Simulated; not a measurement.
CH6N2OSi: several calculations on one system

Part 1: Relaxation

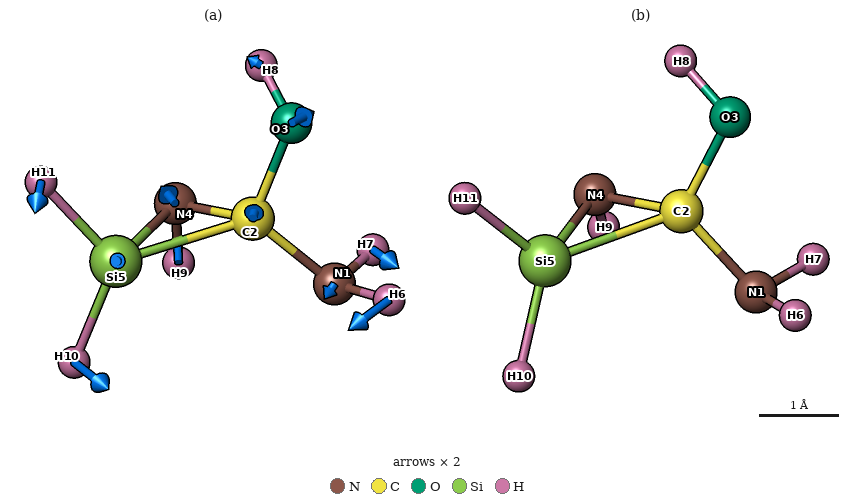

The structure of CH$_{6}$N$_{2}$OSi before (left) and after (right) a relaxation, at one scale. The blue arrows give the displacements, magnified 2 times.

A ball-and-stick model, seen from a free direction.

The run was meant to prepare an end point of a later path (inversion) calculation, from a guessed geometry; whether the relaxed structure still is that end point isn't judged here.

All numbers below come from RKS PBE-D4/def2-SVP. (no spin polarisation; force threshold 0.015 eV/Å; at most 40 steps)

Q: Describe what moved and what it gained.

A: Over 10 accepted moves (12 points after the start) the energy falls by 0.992 eV. The largest force component goes from 4.9 to 0.014 eV/Å. The line search rejected the trial steps at points 6, 9 of the run, counted from 0. The largest move after the best rigid fit is that of H9, 0.57 Å. By element the largest moves are H 0.57 Å, O 0.25 Å, N 0.24 Å, C 0.17 Å, Si 0.12 Å. Near-neighbour distances that change, for instance: C2–N4 1.339 → 1.460 Å, N4–Si5 1.719 → 1.778 Å, N4–H9 1.084 → 1.027 Å, Si5–H11 1.460 → 1.499 Å. Bond angles that change, for instance: Si5–N4–H9 107.0° → 125.6°, N4–Si5–H10 103.2° → 119.7°, N1–C2–Si5 126.5° → 115.0°. Among other motions, torsion angles change about C2–O3 by about 25°, C2–N4 by about 20°. Cost: 30 s on 2 threads of Arm Neoverse V1 (shared host), peak memory 0.15 GiB.

Part 2: Relaxation

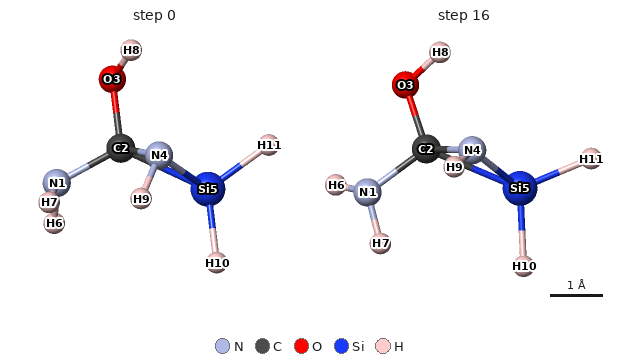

The structure of CH6N2OSi before (left) and after (right) a relaxation, at one scale.

The picture is a ball-and-stick view, seen face on.

The run was meant to prepare an end point of a later path (inversion) calculation, from a guessed geometry; whether the relaxed structure still is that end point isn't judged here.

All numbers below come from RKS PBE-D4/def2-SVP.

Input file:
```yaml
crystal:
  periodic: [false, false, false]
  atoms:
    - { symbol: "N", position_ang: [0.7257, 1.1561, 0.7758] }
    - { symbol: C, position_ang: [0.4211, 0.0135, -0.0061] }
    - { symbol: O, position_ang: [1.4629, -0.904, -0.0063] }
    - { symbol: "N", position_ang: [-0.7323, -0.5619, 0.3566] }
    - { symbol: Si, position_ang: [-0.9347, -0.1273, -1.2946] }
    - { symbol: H, position_ang: [0.68319, 2.00369, 0.2288] }
    - { symbol: H, position_ang: [0.08026, 1.27267, 1.52499] }
    - { symbol: H, position_ang: [1.1901, -1.7383, 0.3296] }
    - { symbol: H, position_ang: [-1.3358, 0.1234, 0.9404] }
    - { symbol: H, position_ang: [-2.0684, 0.8379, -1.2545] }
    - { symbol: H, position_ang: [-1.1208, -1.3987, -1.9869] }
basis:
  gaussian: { orbitals: def2-SVP }
hamiltonian:
  xc: pbe
  dispersion: d4
relax:
  f_tol: 0.015
  max_steps: 40
```

Command:
```bash
dft run input.yaml --threads 2 --pin off --max-ram 3072MiB --backend cpu --events-out ev --progress --plain --runs-dir out
```

### What changed between the two?

After 14 accepted moves (16 points after the start) the energy has fallen by 123.3 kJ/mol. The largest force component goes from 5.1 to 0.014 eV/Å. The line search rejected the trial steps at points 11, 14 of the run, counted from 0. H7 moves most after the best rigid fit: 1.15 Å. By element the largest moves are H 1.15 Å, O 0.33 Å, N 0.24 Å, C 0.19 Å, Si 0.15 Å. Among the contacts that change: C2–Si5 1.876 → 1.985 Å, C2–N4 1.339 → 1.424 Å, N4–Si5 1.719 → 1.779 Å, N4–H9 1.084 → 1.030 Å. Among the angles between lasting bonds that change: Si5–N4–H9 107.0° → 135.2°, C2–Si5–H11 118.9° → 134.7°, N4–Si5–H10 103.2° → 114.5°. Among other motions, torsion angles change about N1–C2 by about 75°, C2–O3 by about 30°.

Part 3: Path

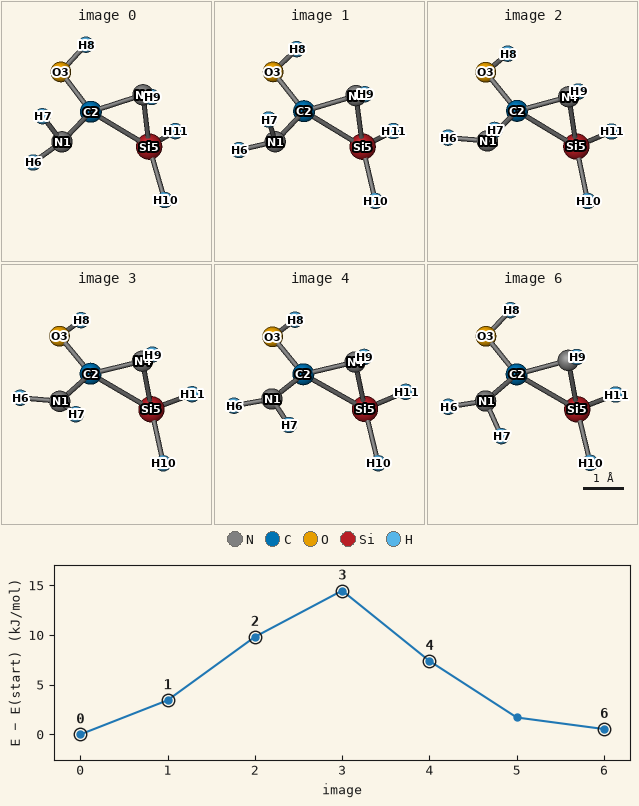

A nudged-elastic-band calculation for CH6N2OSi. Images are numbered from 0 (start) to 6 (end). A ball-and-stick model, seen at a tilt.

All numbers below come from RKS PBE-D4/def2-SVP. Set-up: 5 movable images; climbing image; force threshold 0.03 eV/Å; iteration limit 60; starting path through a guess of the saddle point.

> Describe the mechanism and the energy profile.

The motion is an umbrella inversion at N1. No bond forms or breaks between the ends. Bond angles that change up to the highest image, for instance: Si5–N4–H9 125.6° → 139.1°, H6–N1–H7 105.4° → 118.6°. Forward barrier 14.5 kJ/mol, backward barrier 13.9 kJ/mol, with image 3 at the top; the reaction energy is +0.5 kJ/mol. The band is converged.

The run took 3.2 min on 2 threads of Arm Neoverse V1, on a shared host, peak memory 0.14 GiB.
